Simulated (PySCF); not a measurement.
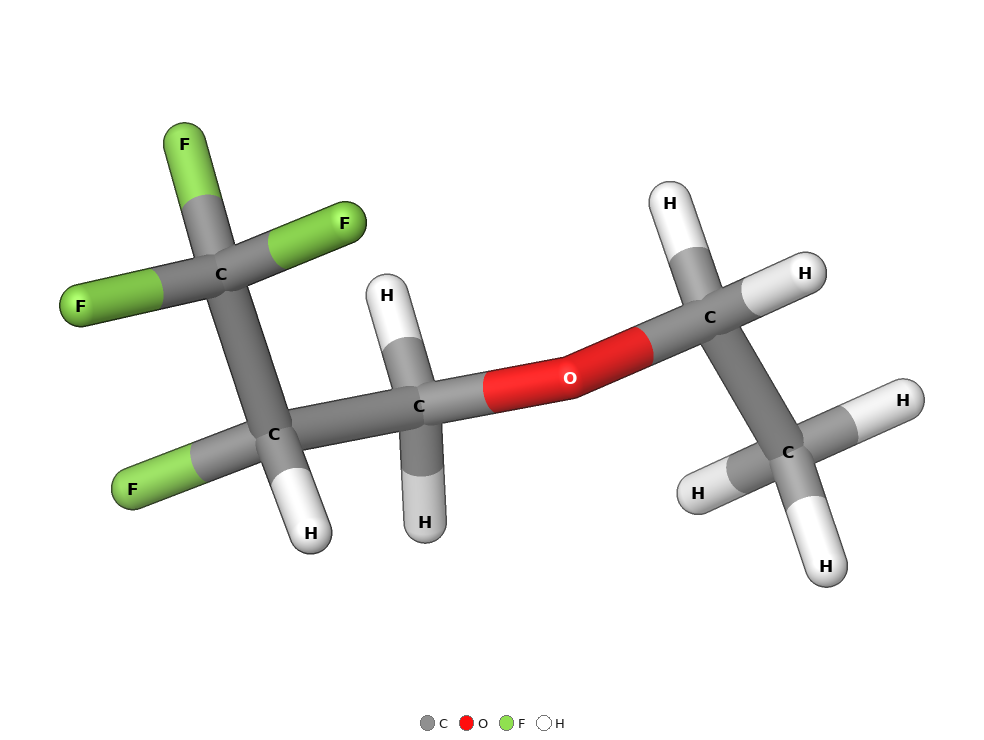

**Count the atoms of each element.**

C₅H₈F₄O, 18 atoms: 5 carbon, 8 hydrogen, 4 fluorine and 1 oxygen.

**Count the bonded pairs by element.**

8 C–H, 4 C–F, 3 C–C, 2 C–O.

**What is the point group of this geometry?**

C1.

**Does it have rings?**

It has no ring.

**Name functional groups in it.**

Among them: ether, C–F bond.

More results for the same structure follow; atom numbers are the same in all pictures, views and colours differ. Computed geometry: PBE0-D3(BJ)/def2-SVP optimisation. No frequency run is at hand to confirm it as a minimum.

Geometry

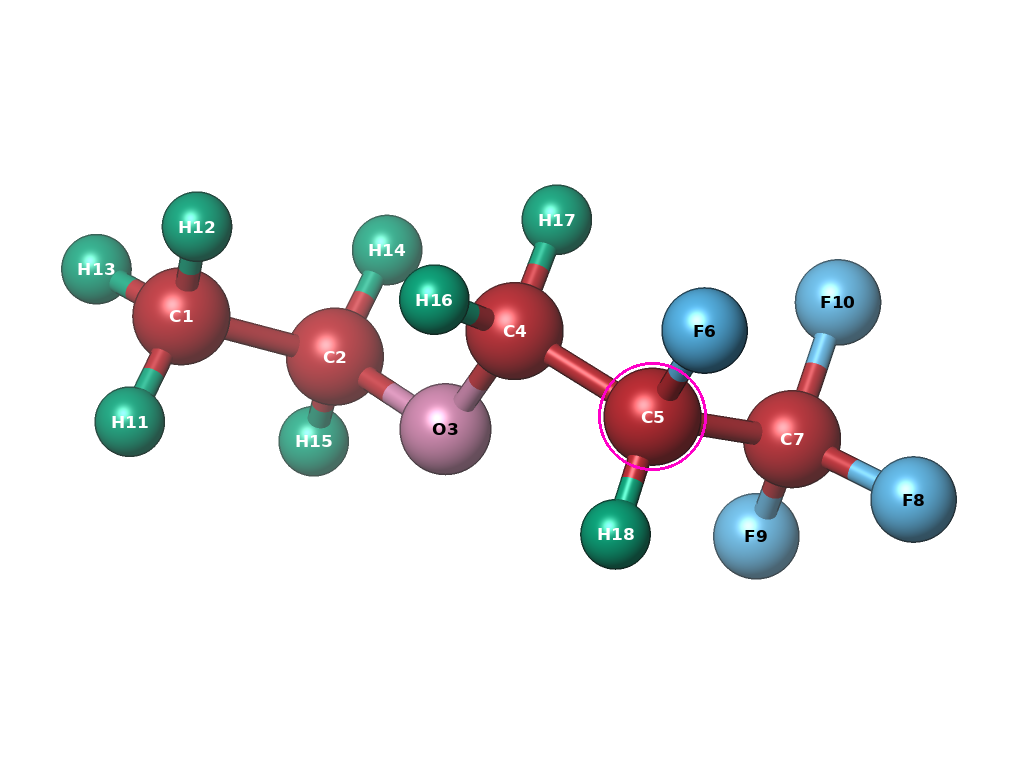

Depth is shown by fading: the farther an atom, the more it takes the colour of the background. Circles mark the stereogenic atoms. No frequency run is at hand to confirm it as a minimum.

**What are the Cahn–Ingold–Prelog descriptors?**

C5: S (priorities F6 > C7 > C4 > H18).

Charges

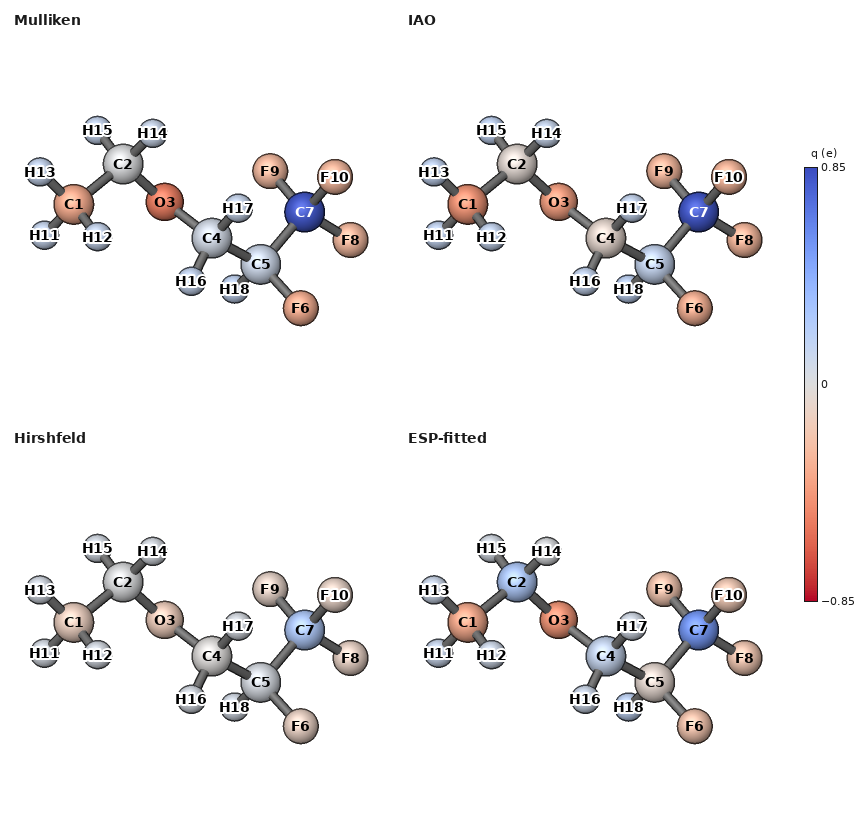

Atomic charges of one calculation by 4 schemes, on one colour scale. No frequency run is at hand to confirm it as a minimum. Method: PBE0/pcSseg-1 in benzene (IEF-PCM) (PySCF 2.14.0).

**On which atom do the schemes disagree most?**

On C7 (from 0.25 to 0.80 e).

List the charges (e), one line for each set of equivalent atoms.

```tsv
atom	Mulliken	IAO	Hirshfeld	ESP-fitted
C1	−0.33	−0.43	−0.12	−0.34
C2	0.01	−0.04	0.01	0.25
O3	−0.53	−0.40	−0.14	−0.44
C4	0.06	−0.06	−0.01	0.13
C5	0.09	0.14	0.04	−0.06
F6	−0.32	−0.31	−0.10	−0.21
C7	0.80	0.80	0.25	0.53
F8	−0.26	−0.28	−0.09	−0.18
F9	−0.26	−0.27	−0.09	−0.19
F10	−0.27	−0.28	−0.09	−0.17
H11	0.13	0.14	0.04	0.11
H12	0.12	0.14	0.04	0.08
H13	0.13	0.15	0.05	0.10
H14	0.11	0.12	0.04	0.01
H15	0.13	0.15	0.05	0.05
H16	0.14	0.14	0.04	0.09
H17	0.12	0.13	0.03	0.06
H18	0.15	0.17	0.06	0.17
```

Dipole moment

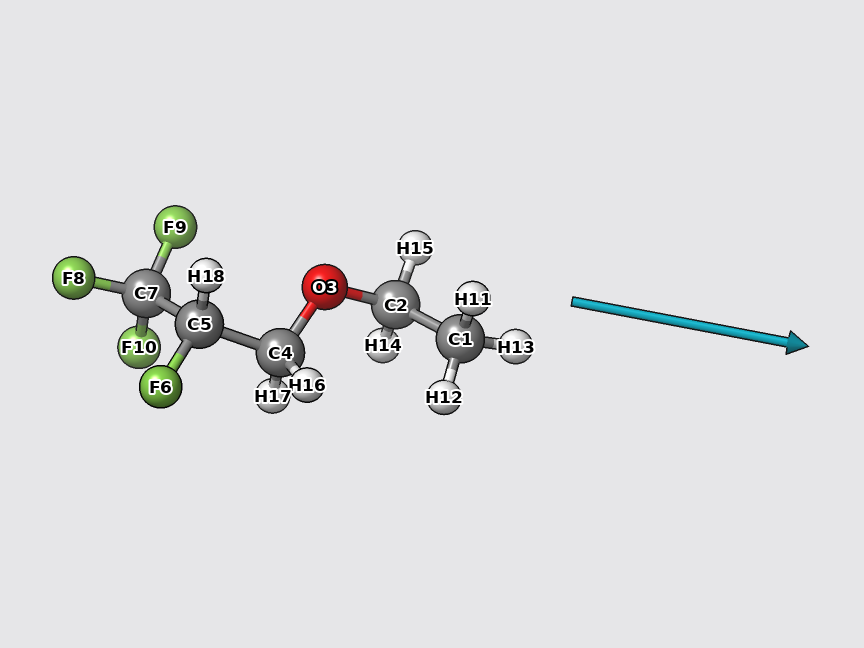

The arrow beside the molecule shows the direction of the dipole moment, from the negative to the positive end (its length means nothing). No frequency run is at hand to confirm it as a minimum. Method: PBE0/pcSseg-1 in benzene (IEF-PCM) (PySCF 2.14.0).

**Estimate the dipole moment.**

3.27 D; it points from the side of F8 to the side of H13 (the outermost atoms at the two ends).

Quadrupole coupling

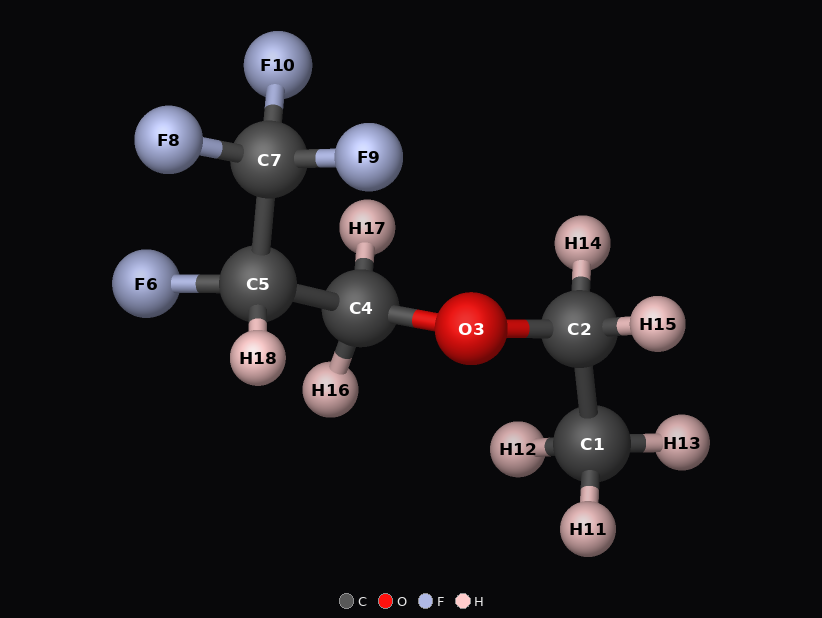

No frequency run is at hand to confirm it as a minimum. Electric field gradients from the ground-state density, PBE0/pcSseg-1 (PySCF 2.14.0), non-relativistic apart from any core potentials.

Give the largest field-gradient component, the quadrupole coupling constant and the asymmetry for 17O at O3 (Q = −25.6 mb), 2H at H11 (Q = 2.86 mb), 2H at H12 (Q = 2.86 mb), 2H at H13 (Q = 2.86 mb), 2H at H14 (Q = 2.86 mb).

```
atom  V_zz (a.u.)  e²qQ/h (MHz)     η
  O3        2.038        −12.26  0.96
 H11        0.291         0.195  0.02
 H12        0.291         0.195  0.03
 H13        0.292         0.196  0.03
 H14        0.267         0.179  0.08
```

Mulliken values depend strongly on the basis set and can even reverse the polarity of a bond.

Wall-clock times with 18 atoms in the input: PBE0/pcSseg-1 NMR shielding (2 runs), 99 s to 1.7 min each; PBE0-D3(BJ)/def2-SVP geometry optimisation, 6.6 min. They ran on one thread of Intel Xeon at 2.5 GHz. The times give a sense of scale, and aren't a controlled comparison. The hosts were shared, so the times are rough.
